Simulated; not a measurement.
## Two runs on Si$_{2}$N

System: Si$_{2}$N (C2, 6 atoms in the cell).
Method of run A: DFT PBE, scalar-relativistic, plane waves, PAW, spin-polarised.

The structure was made by a generator, so it may or may not be a known phase. Text and figures count atoms from 1; the logs count them from 0 in places.

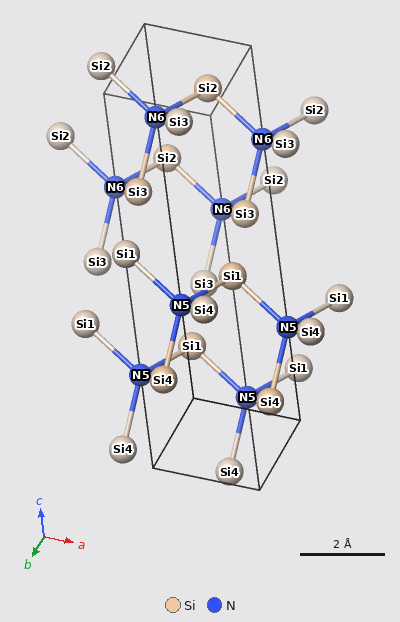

Fig. 1: The input geometry (ball-and-stick view of the cell of the calculation, seen at an oblique angle; neighbours outside the cell are drawn fainter; atoms are numbered from 1 in the order of the input). An atom can appear more than once, as a periodic image. Near neighbours in the periodic cell (some may lie outside the picture): Si has 2 N at 1.85 to 1.88 Å; N has 4 Si at 1.85 to 1.88 Å.

## Input, run A
```yaml
crystal:
  lattice:
    - [1.9266755379, -1.9461732036, 0.0]
    - [1.9266755379, 1.9461732036, 0.0]
    - [-1.7934021859, 0.0, 10.4594519626]
  atoms:
    - { symbol: Si, position: [0.5615541672, 0.0618880838, 0.3705861884] }
    - { symbol: Si, position: [0.5551380447, 0.0528944733, 0.8701731349] }
    - { symbol: Si, position: [0.9381119162, 0.4384458328, 0.6294138116] }
    - { symbol: Si, position: [0.9471055267, 0.4448619553, 0.1298268651] }
    - { symbol: "N", position: [0.0008922905, 0.0088307254, 0.2503184294], spin: 1.0 }
    - { symbol: "N", position: [0.9911692746, 0.9991077095, 0.7496815706], spin: 1.0 }
basis:
  ecutwfc: 420
kpoints:
  mp_grid: { grid: [6, 6, 2] }
hamiltonian:
  xc: pbe
scf:
  occupations: { method: gaussian, width: 0.1 }
  lower_state_search: "off"
output:
  forces: true
  stress: true
  eigenvalues: true
  populations: true
magnetization:
  spin_polarized: true
```

Command:
```bash
dft run input.yaml --threads 1 --pin off --max-ram 2560MiB --backend cpu --events-out ev --progress --plain --runs-dir out
```

Hardware: 1 thread of Intel Xeon @ 2.50GHz (Skylake/Cascade Lake), 189 GiB of memory available, shared host.

## Output, shortened to warnings, some set-up lines, iterations and results (run A)
```
WARN: the starting moments were not kept: the SCF closed with an absolute magnetisation of 8.6e-6 μB, where they sum to 2 μB in size (2 sites). That is at most 0.1 of that sum. Measured as dr2_m measures the in/out step, that magnetisation stands 4.1e-12 eV from none, at or under the dr2_threshold of 1.0e-7 eV: it is no larger than a step whose dr2_m would equal this threshold. The system may …
Basis set: ecut = 420 eV, 1559 PW (Γ), exchange–correlation on 40×40×144 points (8 copies of the dense FFT grid, shifted against one another)
Symmetry: 2 space group operations
k-points: 26 of 72 (time reversal used)
Initial density: superposition of atomic densities (chi_scale 0.1, normalization cell, long waves kept (reshape's long-wave potential 0.28 eV rms))
[...]
SCF iter   1: F=—  HF=-3311.113815 eV  |F-HF|=—  |Δ(HF+E_count)|=         —  Δρ=5.98e-2 (↑2.65e-2 ↓5.98e-2)  dr2=3.40e0  dr2_m=7.56e-1  M=0.244 μB ∫|m|=0.440 μB  β_m=0.30  …
SCF iter   2: F=—  HF=-3310.782080 eV  |F-HF|=—  |Δ(HF+E_count)|=   3.32e-1  Δρ=3.79e-2 (↑2.31e-2 ↓3.79e-2)  dr2=1.22e0  dr2_m=4.21e-1  M=0.210 μB ∫|m|=0.355 μB  β_m=0.30  …
SCF iter   3: F=—  HF=-3310.645600 eV  |F-HF|=—  |Δ(HF+E_count)|=   1.36e-1  Δρ=2.05e-2 (↑1.99e-2 ↓2.05e-2)  dr2=1.32e-1  dr2_m=2.44e-1  M=0.143 μB ∫|m|=0.265 μB  β_m=0.30  …
SCF iter   4: F=—  HF=-3310.709553 eV  |F-HF|=—  |Δ(HF+E_count)|=   6.40e-2  Δρ=1.56e-2 (↑1.56e-2 ↓1.35e-2)  dr2=7.65e-2  dr2_m=1.41e-1  M=0.101 μB ∫|m|=0.206 μB  β_m=0.30  …
SCF iter   5: F=—  HF=-3310.771470 eV  |F-HF|=—  |Δ(HF+E_count)|=   6.19e-2  Δρ=1.19e-2 (↑1.19e-2 ↓1.06e-2)  dr2=4.57e-1  dr2_m=8.17e-2  M=0.068 μB ∫|m|=0.163 μB  β_m=0.30  …
[... 8 lines ...]
SCF iter  14: F=-3310.793931 eV  HF=-3310.793931 eV  |F-HF|=2.72e-8  |Δ(HF+E_count)|=   4.48e-7  Δρ=4.29e-6 (↑3.82e-6 ↓4.29e-6)  dr2=5.10e-9  dr2_m=1.12e-8  M=0.000 μB …
SCF iter  15: F=-3310.793931 eV  HF=-3310.793931 eV  |F-HF|=5.06e-9  |Δ(HF+E_count)|=   3.63e-8  Δρ=1.64e-6 (↑1.64e-6 ↓1.62e-6)  dr2=7.76e-11  dr2_m=1.90e-9  M=0.000 μB …
SCF iter  16: F=-3310.793931 eV  HF=-3310.793931 eV  |F-HF|=4.09e-12  |Δ(HF+E_count)|=   7.60e-9  Δρ=3.41e-7 (↑3.38e-7 ↓3.41e-7)  dr2=1.84e-10  dr2_m=5.98e-11  M=0.000 μB …
SCF iter  17: F=-3310.793931 eV  HF=-3310.793931 eV  |F-HF|=1.79e-9  |Δ(HF+E_count)|=  2.44e-10  Δρ=2.21e-7 (↑2.03e-7 ↓2.21e-7)  dr2=1.87e-9  dr2_m=9.57e-12  M=0.000 μB …
SCF 1 converged in 17 iterations: F = -3310.793931 eV  dr2 = 1.87e-9
SCF converged after 17 iterations
Magnetization: 0.0000 μB (13.0000 up, 13.0000 down)
Absolute magnetization: 0.0000 μB (∫|ρ↑−ρ↓|, with the PAW one-centre terms)
Spin contamination: 0.0000 ħ² per cell (⟨S²⟩ above its minimum at these occupations)
Per-site moments (μB) at R_I (Å): [(1.9993931902957801e-7, 0.7630884411774479), (2.867034272197575e-7, 0.7611014085653905), (1.9993931903395336e-7, 0.7630884411774476), (2.86703427225355e-7, 0.7611014085653903), (-2.6790255207237314e-7, 0.7611014085653903), (-2.6790255208376976e-7, …
Free energy (F): -3310.793931 eV
Harris-Foulkes:  -3310.793931 eV  (|F-HF|=1.79e-9)
Internal energy: -3310.782378 eV  (E = F + TS)
E sigma→0 (E₀):  -3310.788154 eV
Entropy (-TS):   -0.011553 eV (-1.925 meV/atom)
Fermi energy:    9.061316 eV
--- Per-component energies (eV) ---
  E_band       = 48.734749
  E_kinetic    = 430.678047
  E_local      = -712.150161  (includes V_loc(G=0)·N_el)
  E_nonlocal   = 191.865981
  E_hartree    = 264.058267
  E_xc         = -343.070292
  E_vxc        = -342.806935  (∫ρ·V_xc dr)
  E_paw        = -2304.249656  (= ΣΔE_a)
  E_vpaw       = -46.968928  (= ΣTr[D̂ρ^β])
  E_aug_tail   = 0.000230  (compensation charges beyond the density's cutoff)
  E_ewald      = -837.914793
  E_smearing   = -0.011553  (= −TS)
  E_closure    = -0.000000  (closes the sum)
  Σ components = -3310.793931   (vs F -3310.793931, Δ=0.00e0)
--- Forces (eV/Å), atoms counted from 1 ---
  atom   1  Si     0.02965456    -0.06133076    -0.05312816
  atom   2  Si    -0.02540181    -0.00515436    -0.02832156
  atom   3  Si    -0.02965456    -0.06133076     0.05312816
  atom   4  Si     0.02540181    -0.00515436     0.02832156
  atom   5  N     -0.05727020     0.06648449     0.02720189
  atom   6  N      0.05727020     0.06648449    -0.02720189
  max |Σ_I F_I| component: 1.26e-6 eV/Å
--- Stress (GPa, compression-positive) ---
        0.411407      -0.000000      -1.423448
       -0.000000       0.522403      -0.000000
       -1.423448      -0.000000      -1.864568
  P = ⅓ Tr σ = -0.3103 GPa (-3.103 kbar)
--- Löwdin populations: 6 sites ---
  site symbol       q [e]    m [muB]
     0     Si      3.5297     0.0000
     1     Si      3.5312     0.0000
     2     Si      3.5297     0.0000
     3     Si      3.5312     0.0000
     4      N      5.7724    -0.0000
     5      N      5.7724    -0.0000
  spilling = 0.012827 (of n_electrons = 26.000000)
```

The input of run B differs as follows (lines with − go, lines with + come):
```diff
-    - { symbol: "N", position: [0.0008922905, 0.0088307254, 0.2503184294], spin: 1.0 }
-    - { symbol: "N", position: [0.9911692746, 0.9991077095, 0.7496815706], spin: 1.0 }
+    - { symbol: "N", position: [0.0008922905, 0.0088307254, 0.2503184294] }
+    - { symbol: "N", position: [0.9911692746, 0.9991077095, 0.7496815706] }
-  populations: true
-magnetization:
-  spin_polarized: true
```

Predict how the results change.

The energy is the same within 0.01 meV per atom. The SCF takes 8 iterations against 17. On the same kind of shared host run B took about 0.24 times as long. The two runs start from different initial densities, which also moves the count.

## Output, shortened to warnings, some set-up lines, iterations and results (run B)
```
Basis set: ecut = 420 eV, 1559 PW (Γ), exchange–correlation on 40×40×144 points (8 copies of the dense FFT grid, shifted against one another)
Symmetry: 2 space group operations
k-points: 26 of 72 (time reversal used)
Initial density: superposition of atomic densities (neutral atoms: chi_scale 0, normalization atom), corrected by the library's trained network
[...]
SCF iter   1: F=—  HF=-3310.806442 eV  |F-HF|=—  |Δ(HF+E_count)|=         —  Δρ=5.86e-3  dr2=4.74e-2  ethr=1.77e-3  ⟨swp⟩=6.0  Hψ=2959  notcnv=0
SCF iter   2: F=—  HF=-3310.801365 eV  |F-HF|=—  |Δ(HF+E_count)|=   5.08e-3  Δρ=4.00e-3  dr2=2.76e-2  ethr=1.82e-4  ⟨swp⟩=1.0  Hψ=702  notcnv=0
SCF iter   3: F=—  HF=-3310.794334 eV  |F-HF|=—  |Δ(HF+E_count)|=   7.03e-3  Δρ=1.20e-3  dr2=1.91e-3  ethr=1.06e-4  ⟨swp⟩=2.0  Hψ=672  notcnv=0
SCF iter   4: F=—  HF=-3310.793916 eV  |F-HF|=—  |Δ(HF+E_count)|=   4.18e-4  Δρ=3.03e-4  dr2=1.13e-4  ethr=7.36e-6  ⟨swp⟩=2.4  Hψ=722  notcnv=0
SCF iter   5: F=—  HF=-3310.793943 eV  |F-HF|=—  |Δ(HF+E_count)|=   2.67e-5  Δρ=1.80e-4  dr2=4.10e-4  ethr=4.35e-7  ⟨swp⟩=2.3  Hψ=624  notcnv=0
SCF iter   6: F=—  HF=-3310.793920 eV  |F-HF|=—  |Δ(HF+E_count)|=   2.28e-5  Δρ=4.21e-5  dr2=5.06e-6  ethr=4.35e-7  ⟨swp⟩=1.9  Hψ=516  notcnv=0
SCF iter   7: F=—  HF=-3310.793931 eV  |F-HF|=—  |Δ(HF+E_count)|=   1.05e-5  Δρ=1.21e-5  dr2=2.38e-7  ethr=1.95e-8  ⟨swp⟩=2.5  Hψ=739  notcnv=0  defer=1
SCF iter   8: F=-3310.793931 eV  HF=-3310.793931 eV  |F-HF|=2.06e-9  |Δ(HF+E_count)|=   2.00e-8  Δρ=2.24e-6  dr2=5.06e-9  ethr=3.85e-10  ⟨swp⟩=8.9  Hψ=2228  notcnv=0
SCF 1 converged in 8 iterations: F = -3310.793931 eV  dr2 = 5.06e-9
SCF converged after 8 iterations
Free energy (F): -3310.793931 eV
Harris-Foulkes:  -3310.793931 eV  (|F-HF|=2.06e-9)
Internal energy: -3310.782378 eV  (E = F + TS)
E sigma→0 (E₀):  -3310.788154 eV
Entropy (-TS):   -0.011553 eV (-1.926 meV/atom)
Fermi energy:    9.061314 eV
--- Per-component energies (eV) ---
  E_band       = 48.735059
  E_kinetic    = 430.677911
  E_local      = -712.149299  (includes V_loc(G=0)·N_el)
  E_nonlocal   = 191.865949
  E_hartree    = 264.057526
  E_xc         = -343.070257
  E_vxc        = -342.806889  (∫ρ·V_xc dr)
  E_paw        = -2304.249645  (= ΣΔE_a)
  E_vpaw       = -46.968918  (= ΣTr[D̂ρ^β])
  E_aug_tail   = 0.000230  (compensation charges beyond the density's cutoff)
  E_ewald      = -837.914793
  E_smearing   = -0.011553  (= −TS)
  E_closure    = 0.000000  (closes the sum)
  Σ components = -3310.793931   (vs F -3310.793931, Δ=0.00e0)
--- Forces (eV/Å), atoms counted from 1 ---
  atom   1  Si     0.02965363    -0.06132886    -0.05309706
  atom   2  Si    -0.02539986    -0.00515508    -0.02836333
  atom   3  Si    -0.02965363    -0.06132886     0.05309706
  atom   4  Si     0.02539986    -0.00515508     0.02836333
  atom   5  N     -0.05727543     0.06648204     0.02714538
  atom   6  N      0.05727543     0.06648204    -0.02714538
  max |Σ_I F_I| component: 3.80e-6 eV/Å
--- Stress (GPa, compression-positive) ---
        0.411468      -0.000000      -1.423447
       -0.000000       0.522467      -0.000000
       -1.423449      -0.000000      -1.864627
  P = ⅓ Tr σ = -0.3102 GPa (-3.102 kbar)
```

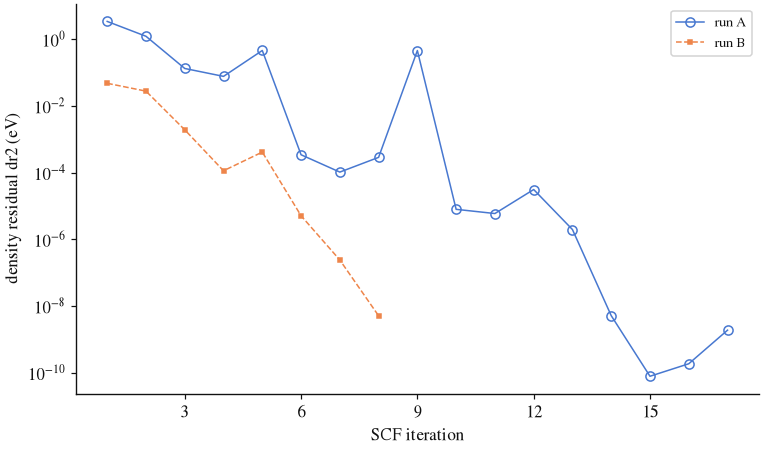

Fig. 2: Convergence of the two runs: density residual dr2 against the SCF iteration. Run A takes 17 iterations in all, and run B takes 8.

## The two runs side by side

```csv
quantity,run A,run B
outcome,converged,converged
free energy per atom (eV),−551.7990,−551.7990
"energy per atom, smearing taken to zero (eV)",−551.7980,−551.7980
gap on the mesh (eV),0.00,0.00
net moment of the cell (μB),0.00,–
absolute moment of the cell (μB),0.00,–
pressure (GPa),−0.31,−0.31
largest force (eV/Å),0.092,0.092
SCF iterations,17,8
irreducible k-points,26,26
plane waves at Γ,1559,1559
wall time (shared host),33 s,7.8 s
```

For run A: Warnings: some starting moments were not kept.
